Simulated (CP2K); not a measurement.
# C2H6B (SMILES B[CH]C) at UHF-D4/DZVP-GTH (core potential, admm exchange PBEX, admm type ADMM1, ngrids 5)

Aim: the energy change on altering one bond length of C2H6B at UHF-D4/DZVP-GTH (core potential, admm exchange PBEX, admm type ADMM1, ngrids 5), from 2 runs. 

Program for the calculation: CP2K 2026.2.

1 further run of the same task is left out (set aside as unsound or not needed).

## (1) The molecule

The species is C2H6B (9 atoms), meant as a doublet with charge 0. SMILES: `B[CH]C`. The shape is that of a GFN2-xTB optimisation.

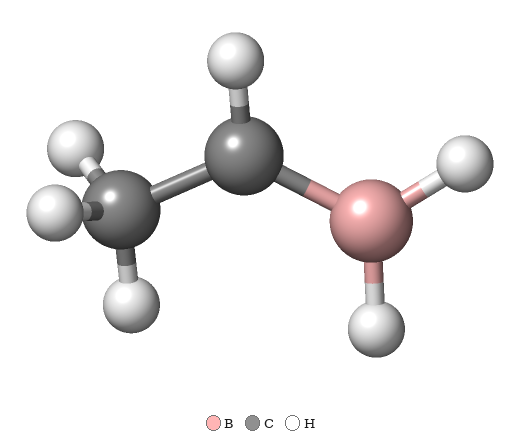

The structure, seen from a chosen angle (boron pink, carbon grey, hydrogen white).

## (2) Energy and one-electron properties at UHF-D4/DZVP-GTH (core potential, admm exchange PBEX, admm type ADMM1, ngrids 5)

Input file molecule.pdb:

```
HETATM    1 B    MOL A   1      -0.786   0.738  -1.044  1.00  0.00           B
HETATM    2 C    MOL A   1       0.212   0.495   0.062  1.00  0.00           C
HETATM    3 C    MOL A   1       0.461  -0.800   0.729  1.00  0.00           C
HETATM    4 H    MOL A   1      -1.314  -0.171  -1.567  1.00  0.00           H
HETATM    5 H    MOL A   1      -1.034   1.832  -1.381  1.00  0.00           H
HETATM    6 H    MOL A   1       0.832   1.299   0.448  1.00  0.00           H
HETATM    7 H    MOL A   1      -0.168  -1.590   0.327  1.00  0.00           H
HETATM    8 H    MOL A   1       1.511  -1.087   0.620  1.00  0.00           H
HETATM    9 H    MOL A   1       0.287  -0.717   1.806  1.00  0.00           H
END
```

Input file qs.inp:

```
&GLOBAL
 PROJECT qs
 RUN_TYPE ENERGY_FORCE
 PRINT_LEVEL MEDIUM
&END GLOBAL

&FORCE_EVAL
 METHOD QS
 &DFT
  BASIS_SET_FILE_NAME GTH_BASIS_SETS
  BASIS_SET_FILE_NAME BASIS_ADMM_UZH
  POTENTIAL_FILE_NAME GTH_POTENTIALS
  CHARGE 0
  MULTIPLICITY 2
  LSD T
  &QS
   METHOD GPW
   EPS_DEFAULT 1.0E-10
  &END QS
  &MGRID
   CUTOFF 320
   REL_CUTOFF 40
   NGRIDS 5
  &END MGRID
  &POISSON
   PERIODIC NONE
   POISSON_SOLVER WAVELET
  &END POISSON
  &SCF
   SCF_GUESS ATOMIC
   EPS_SCF 1.0E-06
   MAX_SCF 50
   &OT ON
    MINIMIZER DIIS
    PRECONDITIONER FULL_ALL
   &END OT
   &OUTER_SCF
    EPS_SCF 1.0E-06
    MAX_SCF 5
   &END OUTER_SCF
  &END SCF
  &XC
   &XC_FUNCTIONAL NONE
   &END XC_FUNCTIONAL
   &HF
    FRACTION 1
    &SCREENING
     EPS_SCHWARZ 1.0E-09
     SCREEN_ON_INITIAL_P F
    &END SCREENING
    &INTERACTION_POTENTIAL
     POTENTIAL_TYPE COULOMB
    &END INTERACTION_POTENTIAL
    &MEMORY
     MAX_MEMORY 1050
    &END MEMORY
   &END HF
   &VDW_POTENTIAL
    POTENTIAL_TYPE PAIR_POTENTIAL
    &PAIR_POTENTIAL
     TYPE DFTD4
     REFERENCE_FUNCTIONAL HF
    &END PAIR_POTENTIAL
   &END VDW_POTENTIAL
  &END XC
  &AUXILIARY_DENSITY_MATRIX_METHOD
   ADMM_TYPE ADMM1
   EXCH_CORRECTION_FUNC PBEX
  &END AUXILIARY_DENSITY_MATRIX_METHOD
  &LOCALIZE
   METHOD JACOBI
   OPERATOR BERRY
   EPS_LOCALIZATION 1.0E-5
   &PRINT
    &WANNIER_CENTERS
     IONS+CENTERS T
     FILENAME =centres.xyz
    &END WANNIER_CENTERS
    &WANNIER_SPREADS
     FILENAME =spreads.txt
    &END WANNIER_SPREADS
   &END PRINT
  &END LOCALIZE
  &PRINT
   &MOMENTS
    PERIODIC F
    REFERENCE COM
    MAX_MOMENT 2
   &END MOMENTS
   &MO_CUBES
    NLUMO 3
    NHOMO -1
    WRITE_CUBE F
   &END MO_CUBES
   &LOWDIN ON
   &END LOWDIN
   &HIRSHFELD OFF
   &END HIRSHFELD
   &EEQ_CHARGES ON
   &END EEQ_CHARGES
   &OVERLAP_CONDITION ON
   &END OVERLAP_CONDITION
   &KINETIC_ENERGY ON
   &END KINETIC_ENERGY
  &END PRINT
 &END DFT
 &SUBSYS
  &CELL
   ABC [angstrom] 10.4 10.4 10.4
   PERIODIC NONE
  &END CELL
  &TOPOLOGY
   COORD_FILE_NAME molecule.pdb
   COORD_FILE_FORMAT PDB
   CONN_FILE_FORMAT OFF
   &CENTER_COORDINATES
   &END CENTER_COORDINATES
  &END TOPOLOGY
  &KIND B
   BASIS_SET ORB DZVP-GTH-q3
   BASIS_SET AUX_FIT admm-dz-q3
   POTENTIAL GTH-PBE-q3
  &END KIND
  &KIND C
   BASIS_SET ORB DZVP-GTH-q4
   BASIS_SET AUX_FIT admm-dz-q4
   POTENTIAL GTH-PBE-q4
  &END KIND
  &KIND H
   BASIS_SET ORB DZVP-GTH-q1
   BASIS_SET AUX_FIT admm-dz-q1
   POTENTIAL GTH-PBE-q1
  &END KIND
 &END SUBSYS
 &PRINT
  &FORCES ON
  &END FORCES
 &END PRINT
&END FORCE_EVAL
```

The run is started by

```console
$ OMP_NUM_THREADS=1 cp2k.psmp qs.inp > qs.out
```

The log of the run:

```text
CP2K| version string:                                       CP2K version 2026.2
[...]
 GLOBAL| Method name                                                        CP2K
[...]
 GLOBAL| Run type                                                   ENERGY_FORCE
[...]
 DFT| Spin unrestricted (spin-polarized) Kohn-Sham calculation               UKS
 DFT| Multiplicity                                                             2
[...]
 DFT| Charge                                                                   0
[...]
 QS| Method:                                                                 GPW
[...]
 QS| Density cutoff [a.u.]:                                                160.0
[...]
 QS| Relative density cutoff [a.u.]:                                        20.0
[...]
                             - Atoms:                                          9
[...]
                             - Spherical basis functions:                     69
[...]
 Number of electrons:                                                          9
[...]
     1 OT DIIS     0.15E+00    4.1     0.11988957       -15.6742820246 -1.57E+01
[...]
    25 OT DIIS     0.15E+00    3.5     0.00000074       -17.1452977578 -1.75E-10
  *** SCF run converged in    25 steps ***
[...]
  Overlap energy of the core charge distribution:               0.00000668922105
  Self energy of the core charge distribution:                -41.19229859044179
  Core Hamiltonian energy:                                     13.27047802764732
  Hartree energy:                                              16.93252092324429
  Exchange-correlation energy:                                 -0.00929368962528
  Hartree-Fock Exchange energy:                                -6.13020816273582
  Dispersion energy:                                           -0.01650295509649
  Total energy:                                               -17.14529775778671
[...]
                     Mulliken Population Analysis
 #  Atom  Element  Kind  Atomic population (alpha,beta) Net charge  Spin moment
       1     B        1         1.860273     1.713378    -0.573652     0.146895
       2     C        2         2.501962     1.481816     0.016222     1.020146
       3     C        2         2.120295     2.285446    -0.405741    -0.165151
       4     H        3         0.424415     0.434775     0.140810    -0.010360
       5     H        3         0.415243     0.425137     0.159620    -0.009894
       6     H        3         0.365776     0.441568     0.192656    -0.075792
       7     H        3         0.413622     0.409899     0.176479     0.003723
       8     H        3         0.450720     0.402864     0.146416     0.047857
       9     H        3         0.447692     0.405118     0.147190     0.042575
 # Total charge and spin        9.000000     8.000000    -0.000000     1.000000
[...]
  Dipole moment [Debye]
    X=  0.8568495E+00 Y= -0.4354645E+00 Z=  0.1025310E+01  Total=      1.4053754
  Quadrupole moment [Debye*Angstrom]
[...]
 WARNING : did not converge in ot_eigensolver
 number of iterations          299  exceeded maximum
 current gradient / target gradient   3.6402678484886265E-004  /    1.0000000000000001E-005
[...]
 WARNING : did not converge in ot_eigensolver
 number of iterations          299  exceeded maximum
 current gradient / target gradient   7.2932661636862511E-005  /    1.0000000000000001E-005
[...]
 HOMO - LUMO gap [eV] :   13.253233
 ENERGY| Total FORCE_EVAL ( QS ) energy [hartree]            -17.145297757880890
 FORCES| Atomic forces [hartree/bohr]
 FORCES|   Atom     x               y               z               |f|
 FORCES|      1 -5.82416340E-03  1.98375959E-03 -7.15472953E-03   9.43643662E-03
 FORCES|      2  1.19330176E-02  1.40128546E-02  8.55298057E-03   2.02955778E-02
 FORCES|      3  3.64484708E-03 -1.47385781E-02  6.79154348E-03   1.66323678E-02
 FORCES|      4 -8.33566668E-03 -1.23167023E-02 -6.44605586E-03   1.62091373E-02
 FORCES|      5 -3.28054610E-03  1.54850185E-02 -6.23305193E-03   1.70117229E-02
 FORCES|      6  1.17678488E-03  6.39148973E-03  9.14675637E-04   6.56297151E-03
 FORCES|      7 -2.48505241E-03 -6.43561507E-03 -6.54985496E-04   6.92976427E-03
 FORCES|      8  4.59676374E-03 -3.46043286E-03 -5.81279595E-04   5.78296797E-03
 FORCES|      9 -1.56464170E-03 -1.05956801E-03  4.72851588E-03   5.09211650E-03
 FORCES| Sum    -1.38657021E-04 -1.37774038E-04 -8.23868521E-05
 FORCES| Total atomic force                                       2.12120363E-04
[...]
```

It also wrote centres.xyz:

```text
18
 Particles+Wannier centers. Iteration:1_0
  B         4.3155000000        5.8170000000        4.0365000000
  C         5.3135000000        5.5740000000        5.1425000000
  C         5.5625000000        4.2790000000        5.8095000000
  H         3.7875000000        4.9080000000        3.5135000000
  H         4.0675000000        6.9110000000        3.6995000000
  H         5.9335000000        6.3780000000        5.5285000000
  H         4.9335000000        3.4890000000        5.4075000000
  H         6.6125000000        3.9920000000        5.7005000000
  H         5.3885000000        4.3620000000        6.8865000000
  X        -4.9597902275        4.3356447196       -3.8549060814
  X        -4.6879029342       -4.2986479477       -4.9940277761
  X         3.9089270480        5.1300726858        3.6483577103
  X        -4.9606149636        4.9418268909       -4.9429157184
  X        -4.1187915523        4.0805812434       -4.6658819454
  X         5.1400732480        3.7456223517       -4.8597141805
  X        -5.1195236256       -4.8038800388        4.5588444044
  X         4.1348735165       -3.7562697960        3.7737231242
  X         4.7519529240       -4.6855319193        5.0590682203
      17
 Particles+Wannier centers. Iteration:1_0
  B         4.3155000000        5.8170000000        4.0365000000
  C         5.3135000000        5.5740000000        5.1425000000
  C         5.5625000000        4.2790000000        5.8095000000
  H         3.7875000000        4.9080000000        3.5135000000
  H         4.0675000000        6.9110000000        3.6995000000
  H         5.9335000000        6.3780000000        5.5285000000
  H         4.9335000000        3.4890000000        5.4075000000
  H         6.6125000000        3.9920000000        5.7005000000
  H         5.3885000000        4.3620000000        6.8865000000
  X        -4.9570133786        4.3527888580       -3.8961239733
  X        -4.6539303454       -4.2633898874       -4.9937211553
  X         3.9152443754        5.1245040242        3.6341197979
  X        -4.9702902673        4.9045389551       -4.9179851396
  X        -4.1567918446        4.1154394942       -4.6770425782
  X         5.1427670717        3.7458629912       -4.8568980265
  X         4.8749549845       -4.7251646476        4.6582102913
  X         4.1209912245       -3.7486920348        3.7802372421
```

It also wrote spreads.txt:

```text
9
1_0
     1      2.50568706      2.39529983
     2      2.39650693      2.30069846
     3      2.89335536      2.75510740
     4      2.41313306      2.31280168
     5      2.49658781      2.38836766
     6      2.44724091      2.34733422
     7      3.54650147      3.33163445
     8      2.88299186      2.74487528
     9      3.51997653      3.30979612
 Total    25.1019810102   23.8859151092
     8
1_0
     1      2.65813144      2.53366712
     2      2.28828037      2.20089003
     3      2.85602375      2.72122982
     4      2.35074315      2.25588120
     5      2.67056408      2.54718336
     6      2.44711937      2.34720910
     7      2.37305167      2.27940024
     8      2.84298807      2.70868853
 Total    20.4869019041   19.5941494021
```

Wall time 96 s (1 thread of Arm Neoverse V1, shared host); peak memory 1.1 GiB.

Atomic charges (e):

```tsv
atom	Mulliken	Löwdin
B1	-0.574	+0.077
C2	+0.016	-0.048
C3	-0.406	-0.145
H4	+0.141	-0.061
H5	+0.160	-0.059
H6	+0.193	+0.051
H7	+0.176	+0.057
H8	+0.146	+0.064
H9	+0.147	+0.064
```

(Continued in part 2 of 2.)
